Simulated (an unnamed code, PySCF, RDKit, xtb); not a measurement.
# Which structure has the formula CH2LiN?

Only the formula CH2LiN is given. Aim: find the structure of lowest free energy at 298.15 K, then its properties.

Plan: many cheap relaxations first (GFN2-xTB), then density-functional screening, relaxation at PBE0-D4/def2-TZVP, vibrations and a final energy. The numbers are computed, not measured.

7 further runs of the same task are left out: 7 set aside as unsound or not needed.

**1. Possible bonding patterns**

A program enumerates the bonding patterns with one Lewis structure each (two rings at most, one unusual centre or charged pair), with their diastereomers. O–O, O–halogen and N–halogen bonds and N–N–N chains are not drawn. That gives 6 candidates.

| label | SMILES | spin |
| --- | --- | --- |
| c001 | [LiH-][N+]#C | singlet |
| c091 | [Li][NH+]=[CH-] | singlet |
| c122 | [Li][N]=C | singlet |
| c533 | [Li-]1[CH]=[NH+]1 | singlet |
| c750 | [Li][CH]=N | singlet |
| c841 | [Li][C-]=[NH2+] | singlet |

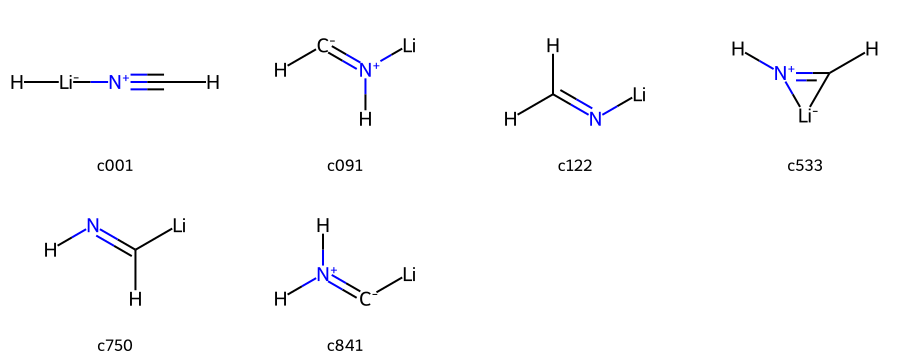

Structural formulas of the candidates.

Candidates are built by distance geometry, with a force field where one applies, in up to four conformers (letters a to d). 10 starts with atoms placed at random are added, to find patterns that the rules miss.

**2. Search with GFN2-xTB**

All 16 starts are relaxed the same way. One of them, c320 (atoms placed at random), in full:

start.xyz

```xyz
5
c320
C     -1.038780     0.797290    -0.038740
Li     1.078930    -1.150330    -0.122150
N      1.225960     0.526120    -0.599350
H      0.078710     0.465530    -0.684770
H     -1.641350     0.077110    -0.351410
```

Run with:

```bash
$ xtb start.xyz --gfn 2 --opt
```

The log of the run, shortened:

```text
* xtb version 6.7.1
[...]
          :  # basis functions                  14          :
[...]
          :  # electrons                        12          :
[...]
          :  Hamiltonian                  GFN2-xTB          :
[...]
          :  net charge                          0          :
          :  unpaired electrons                  0          :
[...]
   *** convergence criteria satisfied after 24 iterations ***
[...]
   *** GEOMETRY OPTIMIZATION CONVERGED AFTER 26 ITERATIONS ***
[...]
   *** convergence criteria satisfied after 3 iterations ***
[...]
         ::                     SUMMARY                     ::
         :::::::::::::::::::::::::::::::::::::::::::::::::::::
         :: total energy              -6.274904270023 Eh    ::
         :: gradient norm              0.000762468858 Eh/a0 ::
         :: HOMO-LUMO gap              2.809009258380 eV    ::
         ::.................................................::
         :: SCC energy                -6.352480862180 Eh    ::
         :: -> isotropic ES            0.035329645904 Eh    ::
         :: -> anisotropic ES          0.004248050916 Eh    ::
         :: -> anisotropic XC          0.005165893613 Eh    ::
         :: -> dispersion             -0.001335484948 Eh    ::
         :: repulsion energy           0.077576592157 Eh    ::
         :: add. restraining           0.000000000000 Eh    ::
         :: total charge              -0.000000000000 e     ::
         :::::::::::::::::::::::::::::::::::::::::::::::::::::
[...]
         6        2.0000           -0.3031599              -8.2494 (HOMO)
         7                         -0.1999307              -5.4404 (LUMO)
[...]
     #   Z          covCN         q      C6AA      α(0)
     1   6          2.597    -0.143    31.690     9.205
     2   3          1.471     0.410    36.068    18.165
     3   7          2.474    -0.350    29.096     8.010
     4   1          0.859     0.106     1.743     2.068
     5   1          0.921    -0.022     3.471     2.914
[...]
     #   Z sym  total        # sym  WBO       # sym  WBO       # sym  WBO
 ---------------------------------------------------------------------------
     1   6      3.467 --     3      1.875     5      0.957     2      0.620
     2   3      1.024 --     1      0.620     3      0.370
     3   7      3.218 --     1      1.875     4      0.956     2      0.370
     4   1      0.989 --     3      0.956
     5   1      1.000 --     1      0.957
 ---------------------------------------------------------------------------
[...]
molecular dipole:
                 x           y           z       tot (Debye)
 q only:        0.700      -0.932       0.432
   full:        1.093      -0.857       0.306       3.614
molecular quadrupole (traceless):
[...]
          | TOTAL ENERGY               -6.274904270023 Eh   |
          | GRADIENT NORM               0.000762468858 Eh/α |
          | HOMO-LUMO GAP               2.809009258380 eV   |
           -------------------------------------------------
[...]
```

**3. The minima found**

16 of the 16 relaxations converged; 6 ended on a minimum already found. 10 distinct structures remain:

| label | start | SMILES after | spin | energy (kcal/mol) | note |
| --- | --- | --- | --- | --- | --- |
| c009 | random | [LiH][N][CH] ‡ | singlet | 0.0 |  |
| c155 | random | [LiH][N][CH] ‡ | singlet | 0.8 |  |
| c001a | drawn | [LiH][N][CH] ‡ | singlet | 1.3 |  |
| c620 | random and drawn | [Li][N]=C | singlet | 7.7 |  |
| c233 | random | [LiH][C][NH] ‡ | singlet | 19.0 |  |
| c533a | drawn and random | [Li]1[CH][NH]1 ‡ | singlet | 19.7 |  |
| c658 | random | [H][H].[Li]1[C][N]1 ‡ | singlet | 27.5 | fell apart |
| c140 | random | [Li][CH]=N | singlet | 33.8 |  |
| c217 | random | [H]1[Li]2[NH][C]12 ‡ | singlet | 38.1 |  |
| c841a | drawn | [Li][C-]=[NH2+] | singlet | 75.0 |  |

‡ marks the bonded skeleton alone, with all bonds drawn single: no Lewis structure was assigned that passes a check against the bond lengths.

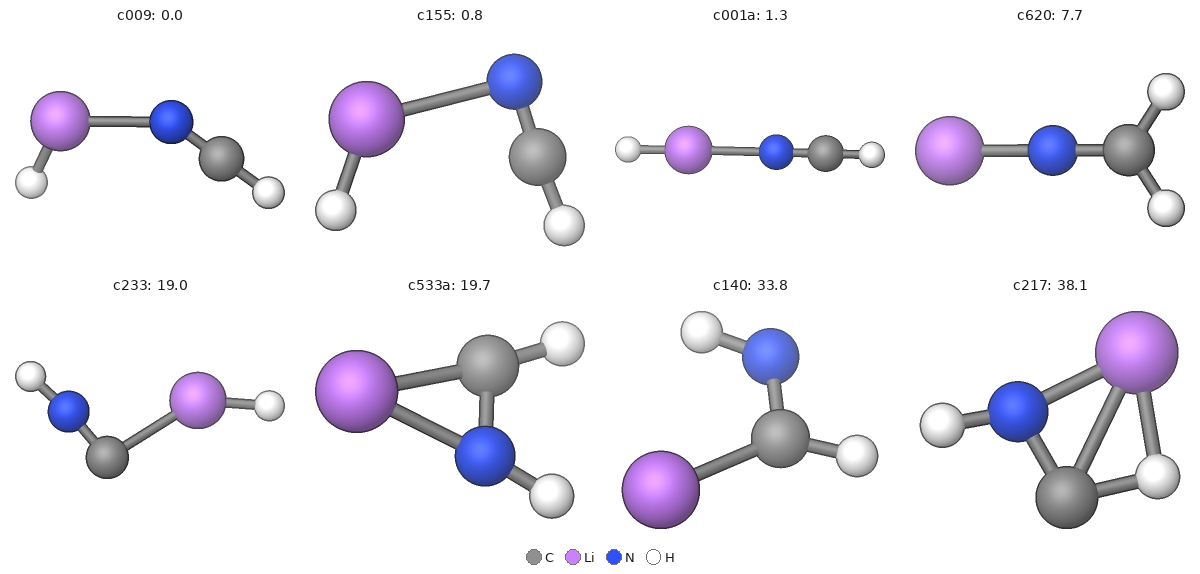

The 8 lowest minima that did not fall apart, with their GFN2-xTB energies in kcal/mol.

**4. Screening with a density functional**

A choice of the minima (the low ones first, few conformers of a pattern, up to a cap) and the lowest that fell apart get a single point at r2SCAN-D4/def2-SVP on the tight-binding geometry, and one at HF/STO-3G for comparison. The lowest singlets are also tried as triplets at the same geometry (label ending in t). Within 40 kcal/mol but not screened, among others: c001a. The first, c009:

input.yaml

```yaml
crystal:
  periodic: [false, false, false]
  atoms:
    - {symbol: C, position_ang: [1.464041, -0.776374, 0.766640]}
    - {symbol: Li, position_ang: [-0.837789, 0.246466, -0.944051]}
    - {symbol: "N", position_ang: [0.960592, -0.049081, 0.052887]}
    - {symbol: H, position_ang: [1.939745, -1.448025, 1.434016]}
    - {symbol: H, position_ang: [-1.837798, -0.712206, -0.785482]}
basis:
  gaussian: {orbitals: def2-SVP}
hamiltonian: {xc: {name: r2SCAN}, dispersion: d4}
scf: {lower_state_search: off}
```

Run with:

```bash
$ dft run input.yaml --threads 1 --pin off --max-ram 2610MiB --events-out events.jsonl --progress --plain --runs-dir runs
```

The log of the run, shortened:

```text
Warning: RAYON_NUM_THREADS=1 ignored (pool sized by the plan → 1); use --threads N
Functional definition: r2SCAN
  name "r2SCAN"
[...]
582 factors; their error is unknown
[...]
mean field -2758.30153346 eV, -101.3657117108 hartree, gradient 8.5e-6 eV, S^2 0.000000; 0 other end points of the search recorded, 0 dependent functions left out
reference -2758.30155726 eV, -101.3657125854 hartree; 9, 9 occupied and 38, 38 virtual orbitals, 582 factors
Total energy: -2758.31421614 eV, -101.3661777907 hartree
Checks for a lower state left out: stability, starts, cluster_reference, orbital_swaps, neighbouring_geometries, increment
```

Run time: 1.6 s. Hardware: 1 thread of Arm Neoverse V1, shared host.

Relative energies in kcal/mol, each column from its lowest structure that stays in one piece:

| label | SMILES | spin | GFN2-xTB | HF/STO-3G | r2SCAN-D4/def2-SVP |
| --- | --- | --- | --- | --- | --- |
| c620 | [Li][N]=C | singlet | 7.7 | 4.1 | 0.0 |
| c533a | [Li]1[CH][NH]1 ‡ | singlet | 19.7 | 0.0 | 6.1 |
| c658 | [H][H].[Li]1[C][N]1 ‡ | singlet | 27.5 | 18.0 | 7.7 |
| c217 | [H]1[Li]2[NH][C]12 ‡ | singlet | 38.1 | 32.6 | 20.7 |
| c140 | [Li][CH]=N | singlet | 33.8 | 40.2 | 26.4 |
| c009 | [LiH][N][CH] ‡ | singlet | 0.0 | 11.9 | 29.1 |
| c155 | [LiH][N][CH] ‡ | singlet | 0.8 | 16.8 | 30.4 |
| c620t | [Li][N]=C | triplet | – | – | 45.1 |
| c233 | [LiH][C][NH] ‡ | singlet | 19.0 | 38.2 | 54.3 |
| c533at | [Li]1[CH][NH]1 ‡ | triplet | – | – | 70.2 |
| c217t | [H]1[Li]2[NH][C]12 ‡ | triplet | – | – | 71.6 |

‡ marks the bonded skeleton alone, with all bonds drawn single: no Lewis structure was assigned that passes a check against the bond lengths.

Measured from c620, GFN2-xTB misplaces c233 by 43 kcal/mol against r2SCAN-D4/def2-SVP, so minima dropped on its energies alone could hide the lowest isomer.

**5. Refinement at PBE0-D4/def2-TZVP**

3 candidates are relaxed at PBE0-D4/def2-TZVP (chosen among the lowest in one piece). The first, c620:

input.yaml

```yaml
crystal:
  periodic: [false, false, false]
  atoms:
    - symbol: C
      position_ang: [-0.123340, 0.474227, 0.313815]
    - symbol: Li
      position_ang: [0.415686, -2.281733, -0.484657]
    - symbol: N
      position_ang: [0.108103, -0.693497, -0.022900]
    - symbol: H
      position_ang: [0.346812, 1.351885, -0.171968]
    - symbol: H
      position_ang: [-0.820991, 0.745518, 1.130209]
basis:
  gaussian:
    orbitals: def2-TZVP
relax:
  f_tol: 0.003
scf:
  lower_state_search: off
hamiltonian:
  xc: pbe0
  dispersion: d4
```

Run with:

```bash
$ dft run input.yaml --threads 1 --pin off --max-ram 2610MiB --events-out events.jsonl --progress --plain --runs-dir runs
```

The log of the run, shortened:

```text
Warning: RAYON_NUM_THREADS=1 ignored (pool sized by the plan → 1); use --threads N
[...]
Functional definition: PBE0
  name "PBE0"
[...]
552 factors; their error is unknown
[...]
mean field -2760.72673570 eV, -101.4548362492 hartree, gradient 3.3e-6 eV, S^2 0.000000; 0 other end points of the search recorded, 0 dependent functions left out
[...]
reference -2760.72676659 eV, -101.4548373844 hartree; 9, 9 occupied and 79, 79 virtual orbitals, 552 factors
relax step   1: F+E_penalty+E_count = -2760.77115320 eV  Δ(F+E_penalty+E_count) = +0.000e0 eV  max|allowed force component| = 2.926e-1 eV/Å  Δτ_max = 0.0000 Å  (16 SCF iters, accepted)
[...]
relax step   6: F+E_penalty+E_count = -2760.77715885 eV  Δ(F+E_penalty+E_count) = -1.098e-4 eV  max|allowed force component| = 1.640e-2 eV/Å  Δτ_max = 0.0026 Å  (21 SCF iters, accepted)
[...]
relax step   7: F+E_penalty+E_count = -2760.77716285 eV  Δ(F+E_penalty+E_count) = -3.999e-6 eV  max|allowed force component| = 2.994e-4 eV/Å  Δτ_max = 0.0004 Å  (21 SCF iters, accepted)
Total energy: -2760.77719371 eV, -101.4566905469 hartree
Atom 0 at    -0.124003     0.476344     0.314082 Å, force     0.000226    -0.000004    -0.000277 eV/Å
Atom 1 at     0.421313    -2.304064    -0.490400 Å, force     0.000089    -0.000077    -0.000093 eV/Å
Atom 2 at     0.106296    -0.697226    -0.025601 Å, force    -0.000194     0.000299     0.000221 eV/Å
Atom 3 at     0.344902     1.363546    -0.167518 Å, force    -0.000077    -0.000241     0.000086 eV/Å
Atom 4 at    -0.822238     0.757800     1.133935 Å, force    -0.000044     0.000022     0.000064 eV/Å
Dipole moment:     0.194708    -0.993292    -0.287300 e Å
Checks for a lower state left out: stability, starts, cluster_reference, orbital_swaps, neighbouring_geometries, increment
```

Run time: 9.3 s. Hardware: 1 thread of Arm Neoverse V1, shared host.

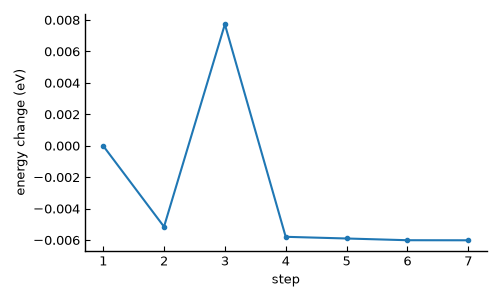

Energy along the run, all evaluated steps.

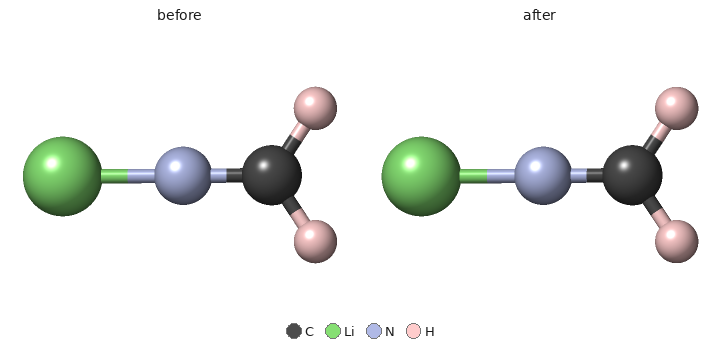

Before and after, at one scale.

After the run. Bond lengths: C1–N3 1.243 Å, Li2–N3 1.702 Å, C1–H4 1.113 Å, C1–H5 1.113 Å. Angles: C1–N3–Li2 180.0°, N3–C1–H4 123.8°, N3–C1–H5 123.8°, H4–C1–H5 112.4°.

**6. Ranking at PBE0-D4/def2-TZVP**

| label | spin | r2SCAN-D4/def2-SVP (kcal/mol) | PBE0-D4/def2-TZVP, relaxed (kcal/mol) | time |
| --- | --- | --- | --- | --- |
| c620 | singlet | 0.0 | 0.0 | 9.3 s |
| c533a | singlet | 6.1 | 5.5 | 9.3 s |
| c217 | singlet | 20.7 | 20.3 | 12 s |

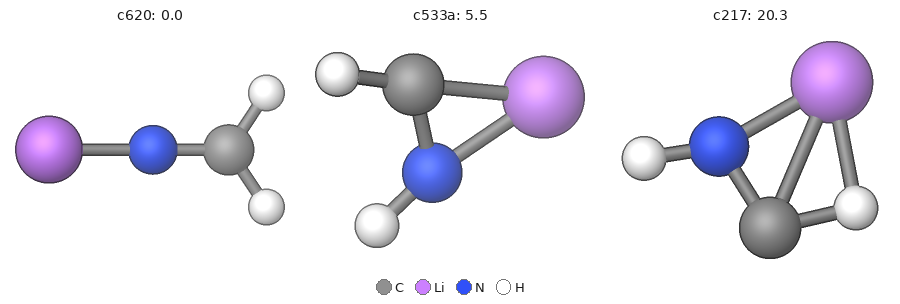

The relaxed structures, with energies at PBE0-D4/def2-TZVP in kcal/mol.

**7. Vibrations and thermal terms**

The lowest few in one piece go on as finalists. Harmonic vibrations at PBE0-D4/def2-TZVP test each finalist and give the zero-point energy and the thermal terms. The first, c620:

input.yaml

```yaml
crystal:
  periodic: [false, false, false]
  atoms:
    - {symbol: C, position_ang: [-0.124003, 0.476344, 0.314082]}
    - {symbol: Li, position_ang: [0.421313, -2.304064, -0.490400]}
    - {symbol: N, position_ang: [0.106296, -0.697226, -0.025601]}
    - {symbol: H, position_ang: [0.344902, 1.363546, -0.167518]}
    - {symbol: H, position_ang: [-0.822238, 0.757800, 1.133935]}
basis:
  gaussian:
    orbitals: def2-TZVP
hamiltonian:
  xc: pbe0
  dispersion: d4
phonons: {}
scf:
  lower_state_search: "off"
```

Run with:

```bash
$ dft run input.yaml --threads 1 --pin off --max-ram 2610MiB --events-out events.jsonl --progress --plain --runs-dir runs
```

The log of the run, shortened:

```text
Warning: RAYON_NUM_THREADS=1 ignored (pool sized by the plan → 1); use --threads N
[... 2 set-up lines as earlier in the session ...]
[...]
552 factors; their error is unknown
[...]
mean field -2760.73269313 eV, -101.4550551806 hartree, gradient 3.0e-6 eV, S^2 0.000000; 0 other end points of the search recorded, 0 dependent functions left out
[...]
reference -2760.73272399 eV, -101.4550563149 hartree; 9, 9 occupied and 79, 79 virtual orbitals, 552 factors
[...]
552 factors; their error is unknown
mean field -2760.73259974 eV, -101.4550517488 hartree, gradient 7.8e-7 eV, S^2 0.000000; 0 other end points of the search recorded, 0 dependent functions left out
[...]
reference -2760.73263060 eV, -101.4550528829 hartree; 9, 9 occupied and 79, 79 virtual orbitals, 552 factors
[...]
552 factors; their error is unknown
[...]
mean field -2760.73264364 eV, -101.4550533619 hartree, gradient 7.8e-7 eV, S^2 0.000000; 0 other end points of the search recorded, 0 dependent functions left out
[...]
reference -2760.73267450 eV, -101.4550544962 hartree; 9, 9 occupied and 79, 79 virtual orbitals, 552 factors
Total energy: -2760.77719371 eV, -101.4566905469 hartree
Atom 0 at    -0.124003     0.476344     0.314082 Å, force     0.000240     0.000010    -0.000279 eV/Å
Atom 1 at     0.421313    -2.304064    -0.490400 Å, force     0.000089    -0.000077    -0.000094 eV/Å
Atom 2 at     0.106296    -0.697226    -0.025601 Å, force    -0.000199     0.000307     0.000223 eV/Å
Atom 3 at     0.344902     1.363546    -0.167518 Å, force    -0.000087    -0.000257     0.000091 eV/Å
Atom 4 at    -0.822238     0.757800     1.133935 Å, force    -0.000043     0.000018     0.000059 eV/Å
Dipole moment:     0.194707    -0.993292    -0.287300 e Å
Vibrations: 192.23 196.36 784.52 1090.20 1191.86 1517.84 1802.31 2824.94 2834.84 cm⁻¹, zero-point energy 0.770878 eV
Checks for a lower state left out: stability, starts, cluster_reference, orbital_swaps, neighbouring_geometries, increment
```

It took 32 s on 1 thread of Arm Neoverse V1, shared host.

**8. Zero-point energy and free-energy terms**

At 298.15 K and 1 atm, ideal gas, rigid rotor and harmonic oscillator:

| label | SMILES | spin | point group | lowest mode (cm⁻¹) | zero-point (kcal/mol) | G − E (kcal/mol) |
| --- | --- | --- | --- | --- | --- | --- |
| c620 | [Li][N]=C | singlet | C2v | 192 | 17.8 | 3.2 |
| c533a | [Li]1[CH][NH]1 ‡ | singlet | Cs | 526 | 18.9 | 4.1 |
| c217 | [H]1[Li]2[NH][C]12 ‡ | singlet | Cs | 472 | 18.3 | 3.4 |

‡ marks the bonded skeleton alone, with all bonds drawn single: no Lewis structure was assigned that passes a check against the bond lengths.

**9. Energies at the top level**

Single points at CCSD(T)/def2-TZVPP on the refined geometries decide the order.

c620, CCSD(T)/def2-TZVPP:

input.yaml: that of step 7 with these lines changed.

```diff
@@ -10,8 +10,5 @@
   gaussian:
-    orbitals: def2-TZVP
-hamiltonian:
-  xc: pbe0
-  dispersion: d4
-phonons: {}
-scf:
-  lower_state_search: "off"
+    orbitals: def2-TZVPP
+correlation:
+  method: ccsd_t
+  frozen_orbitals: {C: 1, "N": 1, Li: 0, H: 0}
```

Run with:

```bash
$ dft run input.yaml --threads 1 --pin off --max-ram 2610MiB --events-out events.jsonl --progress --plain --runs-dir runs
```

The log of the run, shortened:

```text
Warning: RAYON_NUM_THREADS=1 ignored (pool sized by the plan → 1); use --threads N
Functional definition: HF
  name "HF"
[...]
687 factors; integrals over basis functions are off by at most 7.6e-4 eV
[...]
mean field -2746.69816425 eV, -100.9392957572 hartree, gradient 2.0e-6 eV, S^2 0.000000; 0 other end points of the search recorded, 0 dependent functions left out
2 core orbitals not correlated: weight in the atoms' cores, before any rotation towards them, 1.000 or more for the frozen orbitals, at most 0.000 for the correlated occupied ones
reference -2746.69816425 eV, -100.9392957572 hartree; 7, 7 occupied and 100, 100 virtual orbitals, 687 factors
second order -11.08850647 eV of doubles, -0.00000000 eV of singles
cycle   1  -11.15740269 eV  change   -6.9e-2 eV  update   7.9e-2
[...]
cycle  10  -11.53200461 eV  change    6.6e-6 eV  update   1.4e-5
perturbative correction -0.48943078 eV, -0.0179862494 hartree
Total energy: -2758.71959964 eV, -101.3810753594 hartree
```

It took 5.7 s on 1 thread of Arm Neoverse V1, shared host; peak memory 0.42 GiB.

**10. c533a at CCSD(T)/def2-TZVPP**

input.yaml

```yaml
crystal:
  periodic: [false, false, false]
  atoms:
    - symbol: C
      position_ang: [1.064539, 1.553548, 0.023129]
    - symbol: Li
      position_ang: [2.844801, 0.963735, 0.196996]
    - symbol: "N"
      position_ang: [1.270610, 0.364898, -0.452938]
    - symbol: H
      position_ang: [0.029901, 1.934441, -0.061043]
    - symbol: H
      position_ang: [0.477734, -0.130813, -0.866257]
basis:
  gaussian: {orbitals: def2-TZVPP}
magnetization: {spin_polarized: false}
correlation: {method: ccsd_t, frozen_orbitals: {C: 1, "N": 1, Li: 0, H: 0}}
```

Run with:

```bash
$ dft run input.yaml --threads 1 --pin off --max-ram 2610MiB --events-out events.jsonl --progress --plain --runs-dir runs
```

The log of the run, shortened:

```text
Warning: RAYON_NUM_THREADS=1 ignored (pool sized by the plan → 1); use --threads N
[... 2 set-up lines as earlier in the session ...]
[...]
690 factors; integrals over basis functions are off by at most 1.4e-3 eV
[...]
mean field -2746.49843336 eV, -100.9319557825 hartree, gradient 2.7e-6 eV, S^2 0.000000; 0 other end points of the search recorded, 0 dependent functions left out
2 core orbitals not correlated: weight in the atoms' cores, before any rotation towards them, 1.000 or more for the frozen orbitals, at most 0.000 for the correlated occupied ones
reference -2746.49843336 eV, -100.9319557825 hartree; 7, 7 occupied and 100, 100 virtual orbitals, 690 factors
second order -11.01243356 eV of doubles, -0.00000000 eV of singles
cycle   1  -11.16643548 eV  change   -1.5e-1 eV  update   7.6e-2
[...]
cycle  10  -11.52492227 eV  change    1.7e-5 eV  update   1.7e-5
perturbative correction -0.48362111 eV, -0.0177727480 hartree
Total energy: -2758.50697674 eV, -101.3732616121 hartree
```

Run time: 3.9 s. Hardware: 1 thread of Arm Neoverse V1, shared host; peak memory 0.35 GiB.

**11. Free energies and the winner**

Energies in kcal/mol from c620; G adds the thermal terms to the CCSD(T)/def2-TZVPP energy. The columns left of the relaxed level are at the tight-binding geometries.

| label | SMILES | spin | GFN2-xTB | HF/STO-3G | r2SCAN-D4/def2-SVP | PBE0-D4/def2-TZVP | HF/def2-TZVPP | MP2/def2-TZVPP | CCSD(T)/def2-TZVPP | G | share at equilibrium | T1 |
| --- | --- | --- | --- | --- | --- | --- | --- | --- | --- | --- | --- | --- |
| c620 | [Li][N]=C | singlet | 0.0 | 0.0 | 0.0 | 0.0 | 0.0 | 0.0 | 0.0 | 0.0 | 100.0 % | 0.014 |
| c533a | [Li]1[CH][NH]1 ‡ | singlet | 11.9 | -4.1 | 6.1 | 5.5 | 4.6 | 6.4 | 4.9 | 5.8 | < 0.1 % | 0.014 |
| c217 | [H]1[Li]2[NH][C]12 ‡ | singlet | 30.4 | 28.5 | 20.7 | 20.3 | 19.3 | 21.6 | 19.2 | 19.4 | < 0.1 % | 0.015 |

‡ marks the bonded skeleton alone, with all bonds drawn single: no Lewis structure was assigned that passes a check against the bond lengths.

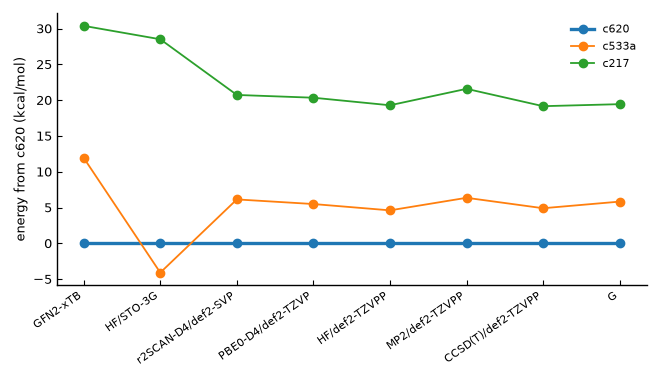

The finalists at each level, measured from c620.

Lowest found: c620, `[Li][N]=C`, a singlet of point group C2v. Bond lengths: C1–N3 1.243 Å, Li2–N3 1.702 Å, C1–H4 1.113 Å, C1–H5 1.113 Å. Angles: C1–N3–Li2 180.0°, N3–C1–H4 123.8°, N3–C1–H5 123.8°, H4–C1–H5 112.4°.

```xyz
5

C    -0.1240    0.4763    0.3141
Li    0.4213   -2.3041   -0.4904
N     0.1063   -0.6972   -0.0256
H     0.3449    1.3635   -0.1675
H    -0.8222    0.7578    1.1339
```

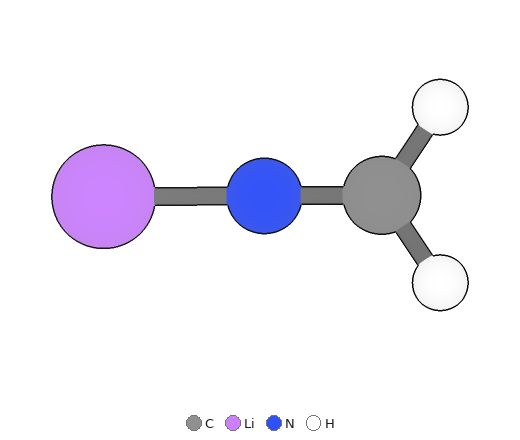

The lowest structure found, seen from a chosen angle (carbon grey, lithium purple, nitrogen blue, hydrogen white).

(Continued in part 2 of 2.)
